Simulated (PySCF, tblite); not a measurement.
# C5H8O: Lewis adducts, part 2 of 3

tblite 0.8.0 and PySCF 2.14.0. Atoms count from 0. The steps go on from the part before.

## 9. Harmonic vibrations with GFN2-xTB

What the job is given:

```
{"job": {"kind": "ir", "xc": "GFN2-xTB", "basis": "xTB"}, "charge": -1, "multiplicity": 1}
O      1.012466     2.225063    -0.964614
C      0.579439     1.341016    -0.124773
C      1.300226    -0.090477    -0.171419
C      0.249100    -1.161149     0.133954
C     -1.020908    -0.399809     0.532194
C     -0.937901     0.891290    -0.258402
H      1.715323    -0.212586    -1.172960
H      2.129923    -0.116314     0.538409
H      0.566562    -1.850511     0.925106
H      0.044512    -1.761444    -0.758411
H     -0.997273    -0.173455     1.602851
H     -1.929362    -0.981446     0.330169
H     -1.150632     0.716107    -1.315405
H     -1.617243     1.662742     0.109557
H      0.666045     1.662660     0.983763
```

Log:

```text
mode    cm-1     km/mol
  1      39.4      3.31
  2     207.1      2.51
  3     388.5      5.69
  4     484.0      1.42
  5     521.6      4.46
  6     566.7      5.37
  7     767.6     40.67
  8     801.4     24.70
  9     808.6     28.70
 10     907.2     29.18
 11     953.5     14.97
 12     971.7      9.66
 13     990.8     13.69
 14    1032.2     10.93
 15    1108.6      7.98
 16    1112.9     48.69
 17    1148.3      1.24
 18    1202.1      1.08
 19    1221.8      5.69
 20    1247.2     14.11
 21    1255.5     86.43
 22    1284.1    277.91
 23    1291.3     53.82
 24    1313.8      6.10
 25    1319.4     15.40
 26    1385.1    198.43
 27    1490.3      2.68
 28    1493.6      8.67
 29    1503.0      2.35
 30    1518.3      0.74
 31    2138.8    545.74
 32    2875.1    146.60
 33    2890.5     77.73
 34    2929.6    100.43
 35    2936.1     45.44
 36    2947.0    106.26
 37    2956.3    256.06
 38    2969.1    109.63
 39    2980.7    102.76
ZPE 334.710  H(298)-E 352.508  G(298)-E 257.762 kJ/mol  S 317.78 J/(mol K)
```

The strongest bands and the atoms that carry them (share of the mass-weighted mode):

```
cm⁻¹  km/mol                                  atoms
1284   277.9             C1 36 %, O0 28 %, H14 13 %
1385   198.4                      H14 74 %, C1 17 %
2139   545.7                               H14 95 %
2875   146.6                               H11 82 %
2947   106.3            H7 59 %, H13 12 %, H12 11 %
2956   256.1  H13 36 %, H12 20 %, H7 19 %, H10 13 %
2969   109.6                     H12 56 %, H13 37 %
2981   102.8                                H6 82 %
```

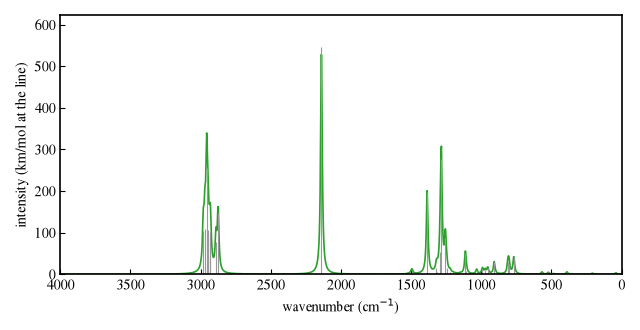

The infrared spectrum from these modes, unscaled. Lines are broadened to a width of 14 cm⁻¹ (Lorentzian).

## 10. Relaxing the molecule at PBE0-D3(BJ)/ma-def2-SVP

This step treats C₅H₉O−, `[O-]C1CCCC1`.

The job, as its differences from that of step 9:

```diff
@@ -1,2 +1,2 @@
-{"job": {"kind": "ir", "xc": "GFN2-xTB", "basis": "xTB"}, "charge": -1, "multiplicity": 1}
+{"job": {"xc": "PBE0", "basis": "ma-def2-SVP", "d3": "d3bj", "grid": 1, "kind": "geom"}, "charge": -1, "multiplicity": 1}
 O      1.012466     2.225063    -0.964614
```

Log:

```text
step   0  E = -270.66755222  max force = 0.015225
step   1  E = -270.66939892  max force = 0.002038
step   2  E = -270.66956562  max force = 0.000896
step   3  E = -270.66980174  max force = 0.001755
step   4  E = -270.66990970  max force = 0.001527
step   5  E = -270.67000788  max force = 0.001142
step   6  E = -270.67005314  max force = 0.000479
step   7  E = -270.67008736  max force = 0.000391
step   8  E = -270.67010038  max force = 0.000134
optimisation converged
```

It took 61 s on 1 thread of Arm Neoverse V2, shared host; peak memory 0.67 GiB.

Step by step:

| step | energy from step 0 (eV) | largest force component (eV/Å) |
| --- | --- | --- |
| 0 | 0.0000 | 0.7829 |
| 1 | -0.0503 | 0.1048 |
| 2 | -0.0548 | 0.0461 |
| 3 | -0.0612 | 0.0902 |
| 4 | -0.0642 | 0.0785 |
| 5 | -0.0668 | 0.0587 |
| 6 | -0.0681 | 0.0246 |
| 7 | -0.0690 | 0.0201 |
| 8 | -0.0693 | 0.0069 |

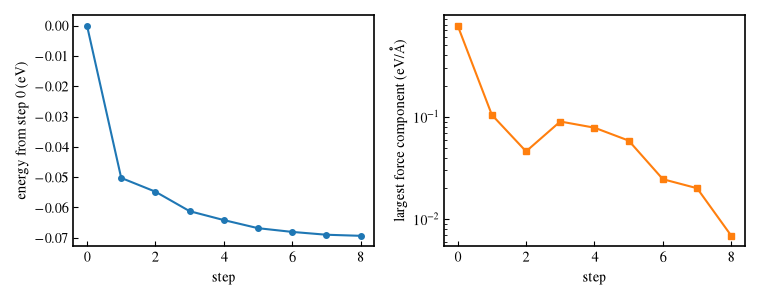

Energy and largest force along the relaxation.

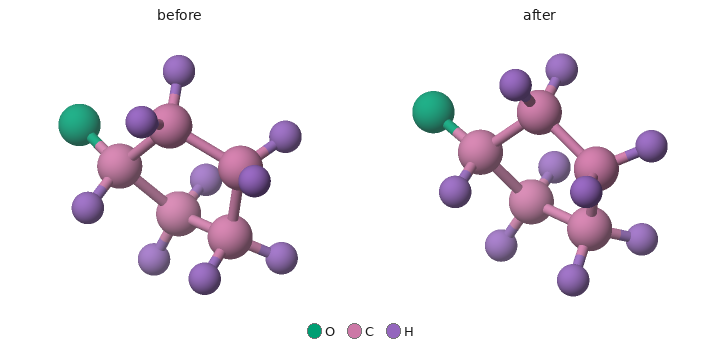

Before and after, at one scale.

Close pairs (by a distance rule), those that changed most:

| bond | before (Å) | after (Å) | change (Å) |
| --- | --- | --- | --- |
| C1–C2 | 1.603 | 1.565 | -0.038 |
| C3–C4 | 1.533 | 1.557 | +0.024 |
| C1–C5 | 1.588 | 1.564 | -0.024 |
| O0–C1 | 1.294 | 1.316 | +0.022 |
| C2–H6 | 1.091 | 1.107 | +0.016 |
| C5–H12 | 1.092 | 1.107 | +0.015 |
| C4–C5 | 1.516 | 1.529 | +0.013 |
| C5–H13 | 1.092 | 1.103 | +0.011 |

The next job starts from the end point, and lists it.

| at the end point | value |
| --- | --- |
| rotational constants (GHz, main isotopes) | 6.531, 3.128, 2.327 |

## 11. Harmonic vibrations (C5H9O−): PBE0-D3(BJ)/ma-def2-SVP

What the job is given:

```
{"job": {"xc": "PBE0", "basis": "ma-def2-SVP", "d3": "d3bj", "grid": 2, "kind": "hessian"}, "charge": -1, "multiplicity": 1}
O      1.224299     2.210873    -0.849072
C      0.700041     1.255451    -0.111805
C      1.215005    -0.203652    -0.347733
C      0.230260    -1.131663     0.369657
C     -1.102274    -0.331676     0.467098
C     -0.835319     0.990361    -0.252847
H      1.197699    -0.361842    -1.442750
H      2.260154    -0.324388    -0.016994
H      0.594484    -1.391925     1.378840
H      0.089697    -2.091501    -0.158592
H     -1.359289    -0.150903     1.525542
H     -1.951248    -0.893870     0.038725
H     -1.040288     0.911603    -1.337694
H     -1.431000     1.834822     0.132521
H      0.835512     1.402499     1.024393
```

Log:

```text
coarse grid: 12096 points
cycle   1  E = -270.4107781768  dE =  6.221e-01  |g| = 9.225e-01  |ddm| = 4.389e+00
cycle   2  E = -265.1961708806  dE =  5.215e+00  |g| = 3.071e+00  |ddm| = 1.369e+03
cycle   3  E = -270.5395099772  dE = -5.343e+00  |g| = 5.306e-01  |ddm| = 1.368e+03
cycle   4  E = -270.5995915213  dE = -6.008e-02  |g| = 2.875e-01  |ddm| = 1.816e+00
cycle   5  E = -270.6215481988  dE = -2.196e-02  |g| = 6.925e-02  |ddm| = 2.337e+00
cycle   6  E = -270.6223777459  dE = -8.295e-04  |g| = 3.386e-02  |ddm| = 8.511e-01
cycle   7  E = -270.6226005181  dE = -2.228e-04  |g| = 7.560e-03  |ddm| = 9.560e-02
cycle   8  E = -270.6226152916  dE = -1.477e-05  |g| = 1.467e-03  |ddm| = 1.585e-02
cycle   9  E = -270.6226157474  dE = -4.557e-07  |g| = 4.872e-04  |ddm| = 8.957e-03
final grid: 115600 points
cycle  10  E = -270.6701612887  dE = -2.370e-05  |g| = 1.027e-02  |ddm| = 1.009e-01
cycle  11  E = -270.6701135544  dE =  4.773e-05  |g| = 1.835e-02  |ddm| = 1.321e-01
cycle  12  E = -270.6701836480  dE = -7.009e-05  |g| = 1.705e-03  |ddm| = 1.274e-01
cycle  13  E = -270.6701843310  dE = -6.830e-07  |g| = 2.353e-04  |ddm| = 2.097e-02
cycle  14  E = -270.6701843447  dE = -1.364e-08  |g| = 4.574e-05  |ddm| = 1.540e-03
cycle  15  E = -270.6701843451  dE = -4.472e-10  |g| = 2.323e-05  |ddm| = 4.062e-04
cycle  16  E = -270.6701843453  dE = -1.464e-10  |g| = 2.887e-06  |ddm| = 2.435e-04
cycle  17  E = -270.6701843453  dE = -4.547e-12  |g| = 8.577e-07  |ddm| = 5.715e-05
converged SCF energy = -270.6701843453

mode    cm-1
  1      49.5
  2     198.6
  3     386.5
  4     478.8
  5     552.4
  6     611.7
  7     734.5
  8     784.9
  9     837.1
 10     898.6
 11     908.8
 12     965.8
 13     969.8
 14    1049.9
 15    1057.1
 16    1155.9
 17    1167.7
 18    1169.9
 19    1210.7
 20    1252.9
 21    1259.5
 22    1273.3
 23    1277.9
 24    1294.3
 25    1309.3
 26    1366.4
 27    1438.0
 28    1448.9
 29    1451.0
 30    1478.7
 31    2491.1
 32    3015.0
 33    3022.4
 34    3024.9
 35    3041.5
 36    3058.7
 37    3080.1
 38    3093.6
 39    3101.5
ZPE 340.741  H(298)-E 358.492  G(298)-E 263.933 kJ/mol  S 317.15 J/(mol K)
```

Run time: 7.1 min. Hardware: 1 thread of Arm Neoverse V2, shared host; peak memory 2.1 GiB.

Zero-point energy 340.74 kJ/mol (xTB gave 334.71).

## 12. Single point (C5H9O−): wB97X-D3(BJ)/ma-def2-TZVP

Geometry: PBE0-D3(BJ)/ma-def2-SVP.

The job, as its differences from that of step 11:

```diff
@@ -1,2 +1,2 @@
-{"job": {"xc": "PBE0", "basis": "ma-def2-SVP", "d3": "d3bj", "grid": 2, "kind": "hessian"}, "charge": -1, "multiplicity": 1}
+{"job": {"kind": "sp", "xc": "wB97X", "basis": "ma-def2-TZVP", "d3": "d3bj", "grid": 2}, "charge": -1, "multiplicity": 1}
 O      1.224299     2.210873    -0.849072
```

Log:

```text
coarse grid: 12096 points
cycle   1  E = -271.2013409762  dE =  9.388e-01  |g| = 9.567e-01  |ddm| = 2.754e+00
cycle   2  E = -266.6250522207  dE =  4.576e+00  |g| = 2.855e+00  |ddm| = 2.977e+03
cycle   3  E = -271.3162781133  dE = -4.691e+00  |g| = 5.508e-01  |ddm| = 2.977e+03
cycle   4  E = -271.3753547463  dE = -5.908e-02  |g| = 3.436e-01  |ddm| = 6.374e-01
cycle   5  E = -271.4020070713  dE = -2.665e-02  |g| = 6.665e-02  |ddm| = 1.009e+00
cycle   6  E = -271.4035683206  dE = -1.561e-03  |g| = 1.341e-02  |ddm| = 7.828e-01
cycle   7  E = -271.4036210615  dE = -5.274e-05  |g| = 9.317e-03  |ddm| = 2.601e-01
cycle   8  E = -271.4036393184  dE = -1.826e-05  |g| = 2.879e-03  |ddm| = 6.475e-02
cycle   9  E = -271.4036419962  dE = -2.678e-06  |g| = 1.031e-03  |ddm| = 4.388e-02
final grid: 115600 points
cycle  10  E = -271.3912323767  dE = -5.443e-05  |g| = 6.213e-03  |ddm| = 1.051e-01
cycle  11  E = -271.3912289562  dE =  3.421e-06  |g| = 7.768e-03  |ddm| = 2.665e-02
cycle  12  E = -271.3912391864  dE = -1.023e-05  |g| = 4.402e-04  |ddm| = 2.299e-02
cycle  13  E = -271.3912392276  dE = -4.115e-08  |g| = 2.211e-04  |ddm| = 2.248e-03
cycle  14  E = -271.3912392410  dE = -1.343e-08  |g| = 3.763e-05  |ddm| = 1.567e-03
cycle  15  E = -271.3912392421  dE = -1.054e-09  |g| = 1.144e-05  |ddm| = 9.402e-04
converged SCF energy = -271.3912392421
```

It took 15 s on 1 thread of Arm Neoverse V2, shared host; peak memory 1.1 GiB.

## 13. Single point (C₅H₉O−): wB97X-D3(BJ)/ma-def2-TZVP in acetone

Geometry: PBE0-D3(BJ)/ma-def2-SVP.

The job, as its differences from that of step 12:

```diff
@@ -1,2 +1,2 @@
-{"job": {"kind": "sp", "xc": "wB97X", "basis": "ma-def2-TZVP", "d3": "d3bj", "grid": 2}, "charge": -1, "multiplicity": 1}
+{"job": {"kind": "sp", "xc": "wB97X", "basis": "ma-def2-TZVP", "d3": "d3bj", "grid": 2, "solvent": "acetone"}, "charge": -1, "multiplicity": 1}
 O      1.224299     2.210873    -0.849072
```

Log:

```text
final grid: 115600 points
cycle   1  E = -271.4925778618  dE = -5.569e-03  |g| = 5.575e-02  |ddm| = 2.351e+00
cycle   2  E = -271.4929853017  dE = -4.074e-04  |g| = 6.184e-02  |ddm| = 8.040e-01
cycle   3  E = -271.4936512128  dE = -6.659e-04  |g| = 8.042e-03  |ddm| = 1.355e-01
cycle   4  E = -271.4936994440  dE = -4.823e-05  |g| = 5.028e-03  |ddm| = 2.334e-01
cycle   5  E = -271.4937083216  dE = -8.878e-06  |g| = 6.648e-04  |ddm| = 6.039e-02
cycle   6  E = -271.4937088165  dE = -4.949e-07  |g| = 2.115e-04  |ddm| = 9.513e-03
cycle   7  E = -271.4937088802  dE = -6.377e-08  |g| = 7.278e-05  |ddm| = 8.256e-03
cycle   8  E = -271.4937088852  dE = -4.963e-09  |g| = 3.075e-05  |ddm| = 1.503e-03
converged SCF energy = -271.4937088852
```

It took 14 s on 1 thread of Arm Neoverse V2, shared host; peak memory 1.3 GiB.

## 14. Single point (C₅H₈O): wB97X-D3(BJ)/ma-def2-TZVP in acetone

Geometry: PBE0-D3(BJ)/ma-def2-SVP.

What the job is given:

```
{"job": {"kind": "sp", "xc": "wB97X", "basis": "ma-def2-TZVP", "d3": "d3bj", "grid": 2, "solvent": "acetone"}, "charge": 0, "multiplicity": 1}
O      1.001294     2.184707    -0.868961
C      0.530379     1.156169    -0.455706
C      1.308105    -0.103581    -0.105900
C      0.244585    -1.188398     0.045960
C     -0.982827    -0.427397     0.567364
C     -0.946172     0.893620    -0.197845
H      2.097973    -0.300471    -0.844705
H      1.813952     0.095803     0.856465
H      0.551012    -2.012787     0.705959
H      0.017284    -1.630655    -0.938961
H     -0.870852    -0.238087     1.648506
H     -1.921490    -0.984349     0.434072
H     -1.427689     0.797755    -1.187836
H     -1.417840     1.752500     0.300903
```

Log:

```text
final grid: 110224 points
cycle   1  E = -270.8065398905  dE = -1.096e-03  |g| = 3.846e-02  |ddm| = 3.203e-01
cycle   2  E = -270.8065189087  dE =  2.098e-05  |g| = 4.624e-02  |ddm| = 1.113e-01
cycle   3  E = -270.8068782856  dE = -3.594e-04  |g| = 4.355e-03  |ddm| = 2.565e-02
cycle   4  E = -270.8068916369  dE = -1.335e-05  |g| = 9.673e-04  |ddm| = 3.424e-02
cycle   5  E = -270.8068921134  dE = -4.765e-07  |g| = 3.942e-04  |ddm| = 3.016e-03
cycle   6  E = -270.8068921778  dE = -6.441e-08  |g| = 8.663e-05  |ddm| = 1.082e-03
cycle   7  E = -270.8068921829  dE = -5.061e-09  |g| = 2.355e-05  |ddm| = 7.373e-04
converged SCF energy = -270.8068921829
```

Run time: 12 s. Hardware: 1 thread of Arm Neoverse V2, shared host; peak memory 1.3 GiB.

## 15. Geometry optimisation with GFN2-xTB

This step treats C₆H₁₁O−, `CC1([O-])CCCC1`.

What the job is given:

```
{"job": {"kind": "relax", "xc": "GFN2-xTB", "basis": "xTB"}, "charge": -1, "multiplicity": 1}
O      1.017500     2.178600    -0.874200
C      0.519600     1.164800    -0.478700
C      1.325600    -0.111200    -0.102700
C      0.242100    -1.173800     0.025400
C     -0.986100    -0.431200     0.578700
C     -0.957200     0.891900    -0.206600
H      2.098400    -0.294600    -0.855700
H      1.825400     0.104800     0.861500
H      0.560000    -2.019600     0.704700
H      0.007900    -1.633300    -0.933700
H     -0.877800    -0.242100     1.641600
H     -1.929900    -0.991100     0.433900
H     -1.438900     0.800100    -1.171200
H     -1.410400     1.750600     0.292000
C      0.649500     1.986100     0.838300
H      1.298000     2.860800     0.694500
H     -0.343500     2.322900     1.177500
H      1.103100     1.334600     1.638300
```

Log:

```text
step      E/eV     max force
  0    -611.56550   20.254
  1    -614.68773    6.628
  2    -615.89607    3.335
  3    -616.53944    2.665
  4    -616.84955    1.499
  5    -617.05881    2.008
  6    -617.21641    1.670
  7    -617.33096    0.667
  8    -617.36998    0.432
  9    -617.39782    0.523
 10    -617.41565    0.367
 11    -617.43435    0.308
 12    -617.44977    0.321
 13    -617.46467    0.330
 14    -617.47616    0.251
 15    -617.48391    0.244
 16    -617.48960    0.216
 17    -617.49400    0.177
 18    -617.49736    0.113
 19    -617.49983    0.110
 20    -617.50164    0.114
 21    -617.50322    0.128
 22    -617.50471    0.082
 23    -617.50604    0.082
 24    -617.50712    0.072
 25    -617.50799    0.077
 26    -617.50888    0.086
 27    -617.51011    0.096
 28    -617.51205    0.113
 29    -617.51519    0.185
 30    -617.51995    0.233
 31    -617.52559    0.249
 32    -617.53271    0.254
 33    -617.54138    0.213
 34    -617.55092    0.328
 35    -617.54824    0.688
 36    -617.56494    0.277
 37    -617.57020    0.167
 38    -617.57996    0.291
 39    -617.58300    0.216
 40    -617.58880    0.099
 41    -617.59065    0.080
 42    -617.59154    0.067
 43    -617.59258    0.082
 44    -617.59358    0.085
 45    -617.59431    0.079
 46    -617.59485    0.055
 47    -617.59517    0.036
 48    -617.59539    0.035
 49    -617.59555    0.025
 50    -617.59564    0.022
 51    -617.59569    0.018
 52    -617.59575    0.016
 53    -617.59581    0.016
 54    -617.59585    0.016
 55    -617.59589    0.015
 56    -617.59593    0.016
 57    -617.59599    0.021
 58    -617.59604    0.018
 59    -617.59609    0.017
 60    -617.59613    0.016
 61    -617.59619    0.020
 62    -617.59628    0.030
 63    -617.59638    0.028
 64    -617.59648    0.026
 65    -617.59658    0.027
 66    -617.59670    0.026
 67    -617.59687    0.037
 68    -617.59709    0.037
 69    -617.59731    0.031
 70    -617.59750    0.029
 71    -617.59769    0.030
 72    -617.59795    0.044
 73    -617.59835    0.057
 74    -617.59888    0.072
 75    -617.59943    0.058
 76    -617.59989    0.058
 77    -617.60027    0.049
 78    -617.60065    0.070
 79    -617.60116    0.074
 80    -617.60188    0.050
 81    -617.60184    0.079
 82    -617.60246    0.039
 83    -617.60262    0.032
 84    -617.60290    0.022
 85    -617.60301    0.024
 86    -617.60318    0.026
 87    -617.60327    0.021
 88    -617.60334    0.017
 89    -617.60338    0.014
 90    -617.60342    0.019
 91    -617.60346    0.022
 92    -617.60349    0.020
 93    -617.60353    0.016
 94    -617.60357    0.019
 95    -617.60362    0.018
 96    -617.60368    0.018
 97    -617.60373    0.020
 98    -617.60378    0.020
 99    -617.60383    0.019
100    -617.60390    0.016
101    -617.60398    0.022
102    -617.60407    0.022
103    -617.60414    0.017
104    -617.60418    0.009
```

Relaxation path: (not every step is listed)

| step | energy from step 0 (eV) | largest force (eV/Å) |
| --- | --- | --- |
| 0 | 0.0000 | 20.2543 |
| 1 | -3.1222 | 6.6281 |
| 2 | -4.3306 | 3.3346 |
| 3 | -4.9739 | 2.6648 |
| 4 | -5.2840 | 1.4987 |
| 5 | -5.4933 | 2.0077 |
| 6 | -5.6509 | 1.6701 |
| 7 | -5.7655 | 0.6672 |
| 8 | -5.8045 | 0.4319 |
| 17 | -5.9285 | 0.1768 |
| 26 | -5.9434 | 0.0857 |
| 35 | -5.9827 | 0.6880 |
| 44 | -6.0281 | 0.0848 |
| 53 | -6.0303 | 0.0163 |
| 62 | -6.0308 | 0.0302 |
| 71 | -6.0322 | 0.0302 |
| 80 | -6.0364 | 0.0505 |
| 89 | -6.0379 | 0.0143 |
| 98 | -6.0383 | 0.0203 |
| 99 | -6.0383 | 0.0189 |
| 100 | -6.0384 | 0.0164 |
| 101 | -6.0385 | 0.0220 |
| 102 | -6.0386 | 0.0222 |
| 103 | -6.0386 | 0.0167 |
| 104 | -6.0387 | 0.0093 |

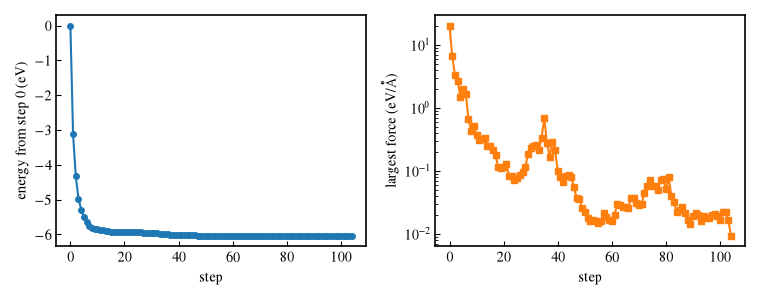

Energy and force, step by step.

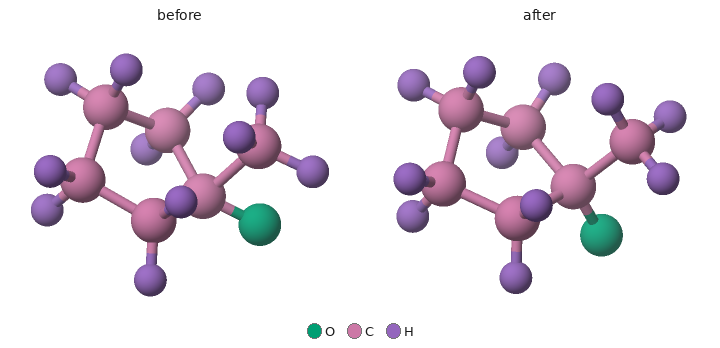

Before and after, at one scale.

Close pairs (by a distance rule), those that changed most:

```
   bond  before (Å)  after (Å)  change (Å)
  O0–C1       1.197      1.300      +0.103
  C1–C5       1.526      1.601      +0.074
  C1–C2       1.555      1.613      +0.058
C14–H17       1.127      1.092      -0.035
  C3–H8       1.130      1.098      -0.033
 C1–C14       1.558      1.581      +0.024
  C4–C5       1.539      1.518      -0.021
  C2–H7       1.107      1.093      -0.014
```

The next job starts from the end point, and lists it.

## 16. Infrared spectrum with GFN2-xTB

What the job is given:

```
{"job": {"kind": "ir", "xc": "GFN2-xTB", "basis": "xTB"}, "charge": -1, "multiplicity": 1}
O      0.758043     1.963967    -1.372404
C      0.482074     1.321405    -0.276715
C      1.297380    -0.056206    -0.075699
C      0.279170    -1.189223    -0.027242
C     -0.980578    -0.541120     0.540034
C     -1.027431     0.800096    -0.169400
H      1.992426    -0.167781    -0.908156
H      1.877487    -0.024514     0.850572
H      0.615228    -2.044366     0.573655
H      0.070121    -1.548633    -1.038470
H     -0.869150    -0.396625     1.619417
H     -1.876891    -1.152342     0.373037
H     -1.392435     0.674959    -1.191002
H     -1.667145     1.525617     0.336839
C      0.737109     2.171422     1.032228
H      1.794061     2.428984     1.091130
H      0.166017     3.097057     0.967415
H      0.447981     1.635593     1.938396
```

Log:

```text
mode    cm-1     km/mol
  1      65.2      3.13
  2     223.5      0.98
  3     245.4      0.53
  4     336.3      2.99
  5     349.2      4.60
  6     451.9      5.13
  7     458.7      2.05
  8     532.8      2.05
  9     559.5      2.16
 10     695.9     32.46
 11     758.8     36.60
 12     809.8     44.53
 13     834.1     10.68
 14     894.5      3.28
 15     961.3     15.37
 16     972.2      2.07
 17    1003.6     18.74
 18    1020.2     25.56
 19    1036.8      1.84
 20    1049.3     70.04
 21    1101.9      6.28
 22    1108.9     66.58
 23    1142.8     17.06
 24    1213.3      5.47
 25    1221.5      0.49
 26    1259.2     88.40
 27    1277.1     14.47
 28    1302.3    337.26
 29    1314.5     33.54
 30    1321.6      8.33
 31    1346.1      4.29
 32    1485.8      4.49
 33    1491.0      4.42
 34    1496.2      8.93
 35    1508.4      1.10
 36    1513.2      0.95
 37    1524.1      3.35
 38    2871.4    126.81
 39    2874.0    192.43
 40    2928.1     42.41
 41    2931.8     41.97
 42    2943.7    114.60
 43    2949.4     34.95
 44    2956.9    264.07
 45    2974.1    106.59
 46    2989.4     57.98
 47    2991.7    176.37
 48    3001.6     74.08
ZPE 408.518  H(298)-E 429.677  G(298)-E 328.315 kJ/mol  S 339.97 J/(mol K)
```

The strongest bands and the atoms that carry them (share of the mass-weighted mode):

```
cm⁻¹  km/mol                                 atoms
1259    88.4  H12 27 %, C5 18 %, H11 12 %, C1 11 %
1302   337.3            C1 42 %, O0 18 %, H12 13 %
2871   126.8                               H8 82 %
2874   192.4                              H11 80 %
2944   114.6                    H17 69 %, H13 16 %
2957   264.1           H13 38 %, H9 27 %, H10 11 %
2974   106.6                    H12 80 %, H13 12 %
2992   176.4           H16 40 %, H15 37 %, H6 12 %
```

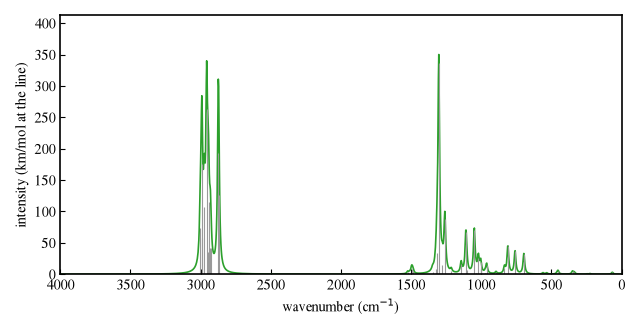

The infrared spectrum from these modes, unscaled. Lines are broadened to a width of 14 cm⁻¹ (Lorentzian).

[end of part 2 of 3]
